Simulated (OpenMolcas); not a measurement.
# A workflow on Si2H4ClF (SMILES F[SiH]([SiH3])Cl)

Wanted: a single-point energy (HF/ANO-R0), then a single-point energy (CASSCF(2,2)/ANO-R1), then an energy scan (CASPT2(2,2)/ANO-R1), then the energy along one coordinate (SC-NEVPT2(2,2)/ANO-R1), then an energy scan (MC-PDFT[tPBE](2,2)/ANO-R1) of Si2H4ClF. 

Program for the calculation: OpenMolcas 26.06.

## (1) Starting point

The species is Si2H4ClF (8 atoms), meant as a singlet with charge 0. As SMILES, `F[SiH]([SiH3])Cl`. Geometry: relaxed at PBE0-D4/def2-TZVP.

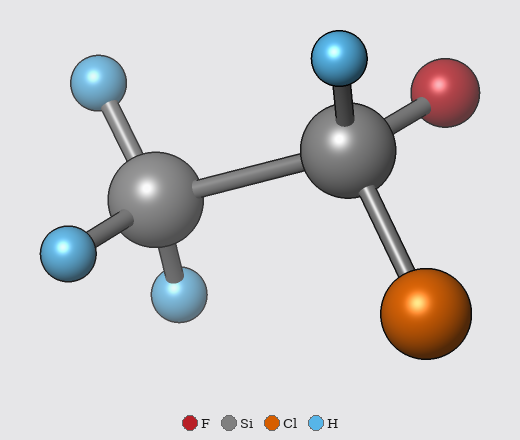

The structure, seen from a chosen angle (fluorine red, silicon grey, chlorine orange, hydrogen blue).

## (2) The energy at HF/ANO-R0 (sfX2C) (run 1)

Contents of input.xyz:

```xyz
8

F     -1.329000     1.796800     0.161200
Si    -0.382900     0.812800    -0.667700
Si     0.539000    -0.793000     0.761300
Cl    -1.534100    -0.130100    -2.075900
H      0.596600     1.655400    -1.392300
H      1.355700    -0.131100     1.812300
H      1.403500    -1.693800    -0.044400
H     -0.556600    -1.574100     1.389600
```

Contents of step1.input:

```
&GATEWAY
Coord=input.xyz
Basis=ANO-R0
Group=NoSym
&SEWARD
&SCF
PrOrbitals=0
&LOCALISATION
Occupied
Freeze
Pipek-Mezey
&LOCALISATION
FileOrb=$Project.LocOrb
Virtual
Pipek-Mezey
```

The run is started by

```bash
$ export MOLCAS_MEM=1860
$ pymolcas step1.input > step1.log
```

Standard output, cut to the lines that bear on the results:

```text
--- Start Module: gateway ---
[...]
--- Stop Module: gateway /rc=_RC_ALL_IS_WELL_ ---
[...]
      Basis functions           36
[...]
       Convergence after  10 Iterations
[...]
::    Total SCF energy                              -1141.2747594637
[...]
      Total spin, S                                     0.0000000000
[...]
      Total electronic charge=   58.000000
      Total            charge=   -0.000000
[...]
      Dipole Moment (debye):
      Origin of the operator (angstrom)=   -0.6293    0.2491   -0.5716
                   X= -2.7073E-01               Y=  5.8800E-01               Z=  5.0766E-02           Total=  6.4932E-01
      Quadrupole Moment (debye*angstrom):
[...]
--- Start Module: localisation ---
[...]
--- Stop Module: localisation /rc=_RC_ALL_IS_WELL_ ---
--- Start Module: localisation ---
[...]
--- Stop Module: localisation /rc=_RC_ALL_IS_WELL_ ---
[...]
```

Wall time 5.1 s (1 thread of Intel Xeon Platinum 8259CL at 2.50GHz (Skylake/Cascade Lake), shared host); peak memory 0.38 GiB.

## (3) A single-point energy at CASSCF(2,2)/ANO-R1 (sfX2C, RICD fitting) (run 2)

input.xyz is that of step 2.

Contents of step2.inp:

```
* ClFH4Si2 CASSCF
>>> EXPORT MOLCAS_PRINT=2

&gateway
 coord = input.xyz
 basis = ANO-R0
 group = NoSym

&seward

&rasscf
 fileorb = $CurrDir/step1.LocOrb
 alter = 1
 1 20 29
 spin = 1
 nactel = 2 0 0
 inactive = 28
 ras2 = 2
 orblisting = Nothing
>>> COPY $Project.RunFile RUNFIL1
>>> COPY $Project.RasOrb INPORB

&gateway
 coord = input.xyz
 basis = ANO-R1
 group = NoSym
 ricd

&seward
>>> COPY $Project.RunFile RUNFIL2

&expbas

&rasscf
 fileorb = $Project.ExpOrb
 spin = 1
 nactel = 2 0 0
 inactive = 28
 ras2 = 2
 orblisting = Nothing
 orbappear = Compact
```

The run is started by

```bash
$ export MOLCAS_MEM=1860
$ pymolcas step2.inp > step2.log
```

Standard output, cut to the lines that bear on the results:

```text
--- Start Module: gateway ---
[...]
      Basis functions           36
[...]
      Number of active orbitals                  2
[...]
      Spin quantum number                      0.0
[...]
      Active orbitals                            2
[...]
      Number of CSFs                             3
[...]
      Number of root(s) required                 1
[...]
      Convergence after 11 iterations
[...]
      printout of CI-coefficients larger than  0.05 for root  1
      energy=   -1141.281194
      conf/sym  11     Coeff  Weight
             1  20   0.99631 0.99264
             3  02  -0.08581 0.00736
      Natural orbitals and occupation numbers for root  1
      sym 1:   1.985274   0.014726
      ************************************************************************************************************************
      *                                                    Final results                                                     *
[...]
::    RASSCF root number  1 Total energy:  -1141.28119421
[...]
      Basis functions           88
[...]
      Convergence after 14 iterations
[...]
::    RASSCF root number  1 Total energy:  -1142.02957223
[...]
      Total electronic charge=   58.000000
      Total            charge=   -0.000000
[...]
```

Wall time 17 s (1 thread of Intel Xeon Platinum 8259CL at 2.50GHz (Skylake/Cascade Lake), shared host); peak memory 0.38 GiB.

## (4) An energy scan at CASPT2(2,2)/ANO-R1 (sfX2C, RICD fitting, ipea shift 0.25 Eh, pt2 variant SS) (run 3)

Contents of step3.input:

```
>>> COPY $CurrDir/step2.RasOrb $Project.RasOrb
>>> ForEach K in (1, 2, 3, 4, 5, 6, 7, 8, 9)

&GATEWAY
  Coord
  $CurrDir/point$K.xyz
  Basis
  ANO-R1
  Group
  NoSym
  RICD

&SEWARD

&RASSCF
  FileOrb
  $Project.RasOrb
  Spin
  1
  Nactel
  2 0 0
  Inactive
  28
  Ras2
  2
  OrbListing
  Nothing
  OrbAppear
  Compact

&CASPT2
  Imaginary
  0.2
  Frozen
  16
>>> EndDo
```

The run is started by

```bash
$ export MOLCAS_MEM=1860
$ pymolcas step3.input > step3.log
```

Standard output:

```text
--- Start Module: gateway ---

                                              &GATEWAY

                       available to each process: 1.9 GB of memory, 1 thread

++    Symmetry information:
      ---------------------

                    Character Table for C1

                             E
                    a        1  x, y, xy, Rz, z, xz, Ry, yz, Rx, I
--

++    Basis set information:
      ----------------------

      Basis set label: F.ANO-R...3S2P1D.

      Electronic valence basis set:
      ------------------
      Associated Effective Charge   9.000000 au
      Associated Actual Charge      9.000000 au
      Nuclear Model: Finite nucleus - Gaussian distribution
        Gaussian exponent, Xi/bohr**(-2):  5.35469E+08

      Shell  nPrim  nBasis  Cartesian Spherical Contaminant
         s      13       3        X
         p       8       2        X
         d       4       1                 X

      Basis set label: SI.ANO-R...4S3P1D.

      Electronic valence basis set:
      ------------------
      Associated Effective Charge  14.000000 au
      Associated Actual Charge     14.000000 au
      Nuclear Model: Finite nucleus - Gaussian distribution
        Gaussian exponent, Xi/bohr**(-2):  4.34677E+08

      Shell  nPrim  nBasis  Cartesian Spherical Contaminant
         s      16       4        X
         p      11       3        X
         d       7       1                 X

      Basis set label: CL.ANO-R...4S3P1D.

      Electronic valence basis set:
      ------------------
      Associated Effective Charge  17.000000 au
      Associated Actual Charge     17.000000 au
      Nuclear Model: Finite nucleus - Gaussian distribution
        Gaussian exponent, Xi/bohr**(-2):  3.84638E+08

      Shell  nPrim  nBasis  Cartesian Spherical Contaminant
         s      17       4        X
         p      11       3        X
         d       7       1                 X

      Basis set label: H.ANO-R...2S1P.

      Electronic valence basis set:
      ------------------
      Associated Effective Charge   1.000000 au
      Associated Actual Charge      1.000000 au
      Nuclear Model: Finite nucleus - Gaussian distribution
        Gaussian exponent, Xi/bohr**(-2):  2.12482E+09

      Shell  nPrim  nBasis  Cartesian Spherical Contaminant
         s       7       2        X
         p       4       1        X
--

++    Molecular structure info:
      -------------------------

                    ************************************************
                    **** Cartesian Coordinates / bohr, angstrom ****
                    ************************************************

     Center  Label                x              y              z                     x              y              z
        1      F1              -2.326062       3.554934       0.167485             -1.230899       1.881190       0.088629
        2      SI2             -0.538192       1.695443      -1.398909             -0.284799       0.897190      -0.740271
        3      SI3              1.203946      -1.339079       1.301509              0.637101      -0.708610       0.688729
[... 4 lines of this table left out ...]
        8      H8              -0.866438      -2.815144       2.488824             -0.458499      -1.489710       1.317029

                    ***************************************
                    *    InterNuclear Distances / bohr    *
                    ***************************************

               1 F1            2 SI2           3 SI3           4 CL4           5 H5            6 H6
    1 F1       0.000000
    2 SI2      3.017909        0.000000
    3 SI3      6.139897        4.419913        0.000000
    4 CL4      5.592959        3.871564        6.757425        0.000000
    5 H5       4.465469        2.519005        5.952147        5.208597        0.000000
    6 H6       6.981904        5.994954        2.809096        9.154752        6.928257        0.000000
    7 H7       8.386024        5.934694        2.807979        7.367907        6.840828        4.586880
    8 H8       6.935201        5.963859        2.806238        7.331147        8.093989        4.597054

               7 H7            8 H8
    7 H7       0.000000
    8 H8       4.595057        0.000000

                    *******************************************
                    *    InterNuclear Distances / angstrom    *
                    *******************************************

               1 F1            2 SI2           3 SI3           4 CL4           5 H5            6 H6
    1 F1       0.000000
    2 SI2      1.597009        0.000000
    3 SI3      3.249093        2.338917        0.000000
    4 CL4      2.959667        2.048743        3.575875        0.000000
    5 H5       2.363024        1.333000        3.149741        2.756271        0.000000
    6 H6       3.694664        3.172393        1.486510        4.844486        3.666276        0.000000
    7 H7       4.437693        3.140505        1.485918        3.898929        3.620010        2.427272
    8 H8       3.669950        3.155938        1.484997        3.879476        4.283155        2.432656

               7 H7            8 H8
    7 H7       0.000000
    8 H8       2.431599        0.000000

                    **************************************
                    *    Valence Bond Angles / degree    *
                    **************************************
                          Atom centers                 Phi
                      6 H6       3 SI3      7 H7       109.49
                      6 H6       3 SI3      8 H8       109.90
                      7 H7       3 SI3      8 H8       109.86
--

[... 138 lines left out ...]
      Convergence after 10 iterations
[... 12 lines left out ...]
      conf/sym  11     Coeff  Weight
[... 14 lines left out ...]
      RASSCF energy for state  1                  -1142.01962721
[... 42 lines left out ...]
      Dipole Moment (debye):
[... 113 lines left out ...]
      Imaginary shift                            0.20
[... 51 lines left out ...]
      Total energy:           -1142.5300039138
[... 295 lines left out ...]
                                         RASSCF iterations: Energy and convergence statistics
[... 22 lines left out ...]
      energy=   -1142.029571
[... 11 lines left out ...]
++    Final optimization conditions:
[... 17 lines left out ...]
      Von Neumann Entropy (Root   1) =  0.07454
[... 100 lines left out ...]
 ###    WARNING: User changed nr of frozen orbitals.                         ###
[... 88 lines left out ...]
      Reference energy:       -1142.0295707695
[... 230 lines left out ...]
      Nuclear repulsion energy =  275.45763416
[... 90 lines left out ...]
      printout of CI-coefficients larger than  0.05 for root  1
[... 9 lines left out ...]
      *                                                    Final results                                                     *
[... 19 lines left out ...]
::    RASSCF root number  1 Total energy:  -1142.02409921
[... 89 lines left out ...]
      Spin density orbitals for root   1 are written to the SPDORB.1 file
[... 98 lines left out ...]
  FINAL CASPT2 RESULT:
[... 30 lines left out ...]
::    CASPT2 Root  1     Total energy:  -1142.53305971
[... 289 lines left out ...]
      Note: transformation to natural orbitals
[... 8 lines left out ...]
      Natural orbitals and occupation numbers for root  1
[... 20 lines left out ...]
      Final state energy(ies):
[... 90 lines left out ...]
      Natural orbitals for root   1 are written to the RASORB.1 file
[... 72 lines left out ...]
 Compute H0 matrices for state    1
[... 34 lines left out ...]
      Reference weight:           0.84956
[... 303 lines left out ...]
      Convergence after 10 iterations
[... 12 lines left out ...]
      conf/sym  11     Coeff  Weight
[... 14 lines left out ...]
      RASSCF energy for state  1                  -1141.96965767
[... 42 lines left out ...]
      Dipole Moment (debye):
[... 117 lines left out ...]
      Imaginary shift                            0.20
[... 49 lines left out ...]
      Total energy:           -1142.4771010336
[... 294 lines left out ...]
                                         RASSCF iterations: Energy and convergence statistics
[... 22 lines left out ...]
      energy=   -1141.934408
[... 11 lines left out ...]
++    Final optimization conditions:
[... 17 lines left out ...]
      Von Neumann Entropy (Root   1) =  0.46057
[... 104 lines left out ...]
 ###    WARNING: User changed nr of frozen orbitals.                         ###
[... 87 lines left out ...]
      Reference energy:       -1141.9344080233
[... 229 lines left out ...]
      Nuclear repulsion energy =  271.40559698
[... 90 lines left out ...]
      printout of CI-coefficients larger than  0.05 for root  1
[... 9 lines left out ...]
      *                                                    Final results                                                     *
[... 19 lines left out ...]
::    RASSCF root number  1 Total energy:  -1141.90821820
[... 93 lines left out ...]
      Spin density orbitals for root   1 are written to the SPDORB.1 file
[... 96 lines left out ...]
  FINAL CASPT2 RESULT:
[... 29 lines left out ...]
::    CASPT2 Root  1     Total energy:  -1142.41312939
[... 289 lines left out ...]
      Note: transformation to natural orbitals
[... 8 lines left out ...]
      Natural orbitals and occupation numbers for root  1
[... 20 lines left out ...]
      Final state energy(ies):
[... 95 lines left out ...]
      Natural orbitals for root   1 are written to the RASORB.1 file
[... 72 lines left out ...]
 Compute H0 matrices for state    1
[... 32 lines left out ...]
      Reference weight:           0.84953
[... 302 lines left out ...]
      Convergence after  9 iterations
[... 12 lines left out ...]
      conf/sym  11     Coeff  Weight
[... 14 lines left out ...]
      RASSCF energy for state  1                  -1141.89031100
[... 42 lines left out ...]
      Dipole Moment (debye):
[... 43 lines left out ...]
      NBO located      0.999 non-bonded electrons on atom SI2
      NBO located      0.999 non-bonded electrons on atom SI2
      NBO located      0.999 non-bonded electrons on atom SI2
      NBO located      0.975 non-bonded electrons on atom SI3
      NBO located      1.000 non-bonded electrons on atom SI3
      NBO located      0.999 non-bonded electrons on atom SI3
      NBO located      0.992 non-bonded electrons on atom SI3
      NBO located      0.993 non-bonded electrons on atom SI3
      NBO located      0.998 non-bonded electrons on atom CL4
      NBO located      1.000 non-bonded electrons on atom CL4
      NBO located      1.000 non-bonded electrons on atom CL4
      NBO located      1.000 non-bonded electrons on atom CL4
      NBO located      1.000 non-bonded electrons on atom CL4
      The remaining   10.549 electrons are to be considered as diffuse
--

--

      Average orbitals are written to the RASORB file
      Natural orbitals for root   1 are written to the RASORB.1 file
      Spin density orbitals for root   1 are written to the SPDORB.1 file

--- Stop Module: rasscf /rc=_RC_ALL_IS_WELL_ ---
--- Module rasscf spent 4 seconds ---

--- Start Module: caspt2 ---

                                              &CASPT2

                       available to each process: 1.9 GB of memory, 1 thread

 ###############################################################################
 ###    WARNING: User changed nr of frozen orbitals.                         ###
 ###############################################################################

++    Wave function specifications:
      -----------------------------

      Number of closed shell electrons          24
      Number of electrons in active shells       2
      Max number of holes in RAS1 space          0
      Max number of electrons in RAS3 space      0
      Number of inactive orbitals               12
      Number of active orbitals                  2
      Number of secondary orbitals              58
      Spin quantum number                      0.0
      State symmetry                             1
      Number of CSFs                             3
      Number of CASSCF root(s) available         1
      CASPT2 state passed to geometry opt.       1
      A file JOBMIX will be created
      This is a CASSCF or RASSCF reference function
--

++    Orbital specifications:
      -----------------------

      Symmetry species                           1
                                                 a
      Frozen orbitals                           16
      Inactive orbitals                         12
      Active orbitals                            2
      Secondary orbitals                        58
      Deleted orbitals                           0
      Number of basis functions                 88
--

++    CASPT2 specifications:
      ----------------------

      Type of calculation                        SS-CASPT2
      Fock operator                              state-specific
      IPEA shift                                 0.25
      Real shift                                 0.00
      Imaginary shift                            0.20
      The input orbitals will be transformed to quasi-canonical
--

--------------------------------------------------------------------------------
 Estimated memory requirements:
  POLY3 :                   250070
  RHS:                      537652
  SIGMA :                   516916
  PRPCTL:                        0
 Available workspace:    232486362

++ CASPT2 computation for group   1

********************************************************************************
 Multi-State initialization phase begins for group   1
--------------------------------------------------------------------------------
********************************************************************************
 Compute H0 matrices for state    1
--------------------------------------------------------------------------------
--------------------------------------------------------------------------------
 H0 matrices have been computed.

********************************************************************************
  CASPT2 EQUATION SOLUTION
--------------------------------------------------------------------------------

  Total nr of CASPT2 parameters:
   Before reduction:      353210
   After  reduction:      344709

 Variance of |WF0>:       1.8424981376

 The contributions to the second order correlation energy in atomic units.
-----------------------------------------------------------------------------------------------------------------------------
  IT.      VJTU        VJTI        ATVX        AIVX        VJAI        BVAT        BJAT        BJAI        TOTAL       RNORM
-----------------------------------------------------------------------------------------------------------------------------
   1     0.000000   -0.000018   -0.000000   -0.002804   -0.012627   -0.000054   -0.020514   -0.463128   -0.499144    0.001074
   2     0.000000   -0.000019   -0.000000   -0.002840   -0.012633   -0.000054   -0.020521   -0.463145   -0.499212    0.000135
   3     0.000000   -0.000019   -0.000000   -0.002840   -0.012632   -0.000054   -0.020519   -0.463141   -0.499205    0.000011
   4     0.000000   -0.000019   -0.000000   -0.002840   -0.012631   -0.000054   -0.020519   -0.463141   -0.499204    0.000001
-----------------------------------------------------------------------------------------------------------------------------

  FINAL CASPT2 RESULT:

      Reference energy:       -1141.8903110033
      E2 (Non-variational):      -0.4992040556
      Shift correction:          -0.0031119891
      E2 (Variational):          -0.5023160447
      Total energy:           -1142.3926270480
      Residual norm:              0.0000001565
      Reference weight:           0.85008

      Contributions to the CASPT2 correlation energy
      Active & Virtual Only:         -0.0000540988
      One Inactive Excited:          -0.0233590120
      Two Inactive Excited:          -0.4757909449

++ Denominators, etc.
--------------------------------------------------------------------------------------------------------------
 Report on small energy denominators, large coefficients, and large energy contributions.
CASE  SYMM ACTIVE-MIX  NON-ACTIVE INDICES          DENOMINATOR     RHS VALUE       COEFFICIENT     CONTRIBUTION
BJAIP    1  Se1.049 In1.027 Se1.049 In1.027         2.41145887      0.06260855     -0.02580077     -0.00161535
BJAIM    1  Se1.084 In1.021 Se1.084 In1.022         7.62957190     -0.21053120      0.02757775     -0.00580598
BJAIM    1  Se1.049 In1.026 Se1.049 In1.027         2.43007211      0.07419977     -0.03033764     -0.00225105
--

   (Skipping property calculation,
    use PROP keyword to activate)
--

  Total CASPT2 energies:
::    CASPT2 Root  1     Total energy:  -1142.39262705

  A NEW JOBIPH FILE NAMED 'JOBMIX' IS PREPARED.
********************************************************************************
--- Stop Module: caspt2 /rc=_RC_ALL_IS_WELL_ ---
--- Module caspt2 spent 1 second ---

>>> END FOREACH

.##################.
.# Happy landing! #.
.##################.

    Timing: Wall=120.60 User=112.33 System=8.07
```

It took 2 min on 1 thread of Intel Xeon Platinum 8259CL at 2.50GHz (Skylake/Cascade Lake), shared host; peak memory 0.09 GiB.

The scan, from its lowest point:

| H5–Si2 (Å) | energy (kJ/mol) |
| --- | --- |
| 1.333 | 24.0 |
| 1.481 | 0.0 |
| 1.630 | 15.9 |
| 1.852 | 72.9 |
| 2.148 | 162.9 |
| 2.518 | 258.2 |
| 2.963 | 330.8 |
| 3.555 | 371.5 |
| 4.444 | 384.6 |

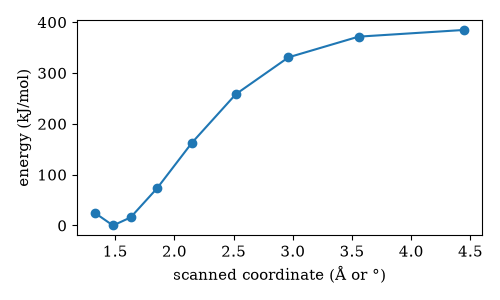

Energy along the scan.

[end of part 1 of 3]
